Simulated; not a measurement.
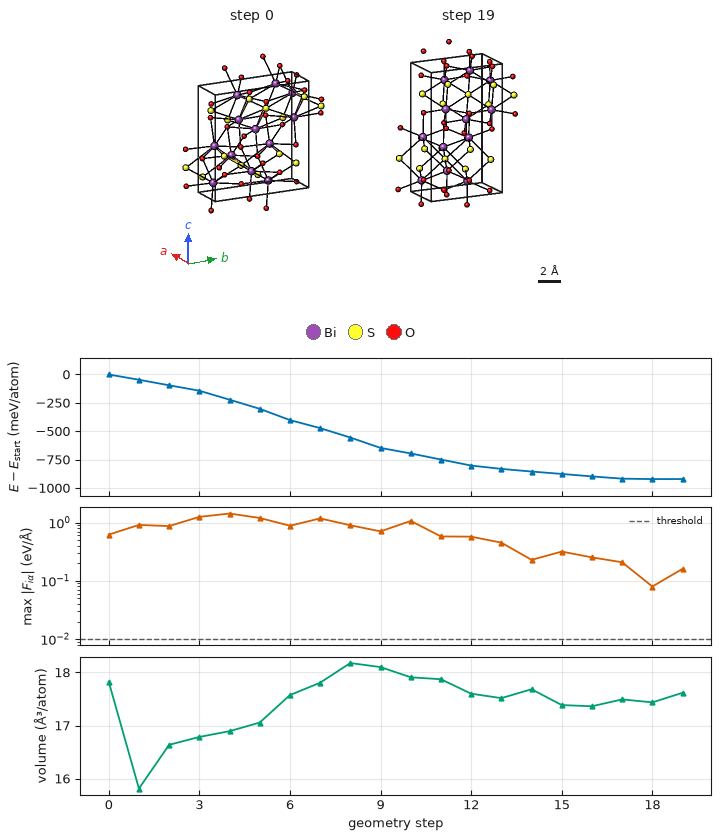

First and last geometry of a relaxation of solid Bi$_{2}$SO$_{2}$ (built on the Na2PdS2-36 type type), with the history of the run. Style: ball-and-stick. Shown: the larger cell on standard axes (2 times the calculation's cell), from a free direction.

The calculation used an electronic-structure code, DFT, PBEsol, plane waves, PAW. Set-up: plane-wave cutoff 420 eV; k-point mesh 6 × 2 × 4; occupations fermi dirac; smearing width 0.03 eV; no spin polarisation; cell and atoms relaxed; force threshold 0.01 eV/Å; at most 120 steps.

Did the run converge, and what did it change?

The run was cut off at its time limit before the relaxation converged, so the last structure is only a point on the way. The largest moves relative to the cell, 1.16 Å, are those of O atoms. Largest moves by element: O 1.16 Å, Bi 0.65 Å, S 0.45 Å. Cell: a 3.430 → 3.828 Å (+11.6 %), b 9.923 → 7.316 Å (−26.3 %), c 10.474 → 12.659 Å (+20.9 %), γ 90.0° → 96.4°. Volume −1.2 %. Among the contacts that change: Bi–O 2.777 → 4.212 Å, O–S 2.287 → 3.437 Å, Bi–O 2.879 → 3.772 Å, O–S 2.286 → 3.170 Å. Bond angles that change, for instance: S–Bi–S 67.3° → 84.2°, Bi–S–Bi 67.3° → 84.2°, Bi–S–Bi 110.2° → 95.5°. The space group stays P2_1 (No. 4). After 19 geometry steps the energy has fallen by 921 meV per atom. Largest force component: 0.62 eV/Å at the start, 0.16 eV/Å at the end. Pressure: −3.98 GPa at the start and −1.62 GPa at the end.

```csv
step,"E − E(0), meV/atom","largest force component, eV/Å","pressure, GPa","volume, Å³/atom"
0,0.00,0.6203,-3.98,17.825
1,-46.36,0.9103,10.05,15.813
2,-95.32,0.8694,2.37,16.637
3,-143.09,1.2519,2.18,16.785
4,-222.08,1.4281,2.81,16.894
5,-302.45,1.1983,3.39,17.056
6,-401.62,0.8808,1.43,17.573
7,-472.47,1.1777,4.28,17.807
8,-555.47,0.8979,-0.23,18.177
9,-646.94,0.7061,-0.35,18.101
10,-695.41,1.0656,1.03,17.909
11,-749.24,0.5773,-0.24,17.872
12,-802.30,0.5724,1.04,17.600
13,-831.65,0.4521,1.37,17.516
14,-855.00,0.2289,-0.83,17.683
15,-876.05,0.3173,0.83,17.385
16,-897.83,0.2523,0.32,17.363
17,-917.82,0.2079,-0.46,17.492
18,-921.45,0.0798,0.55,17.436
19,-921.16,0.1605,-1.62,17.617
```

The PBEsol relaxation behind this (10 atoms in its input) was stopped at its time limit after 5.7 min of wall time on 4 threads of Intel Xeon at 2.5 GHz (Skylake/Cascade Lake), with a peak memory of 0.66 GiB. Launch command: `dft run input.yaml --threads 4 --pin off --max-ram 4608MiB --backend cpu --events-out ev --progress --plain --runs-dir out`. The host was shared, so the time is rough. The program was a development build.
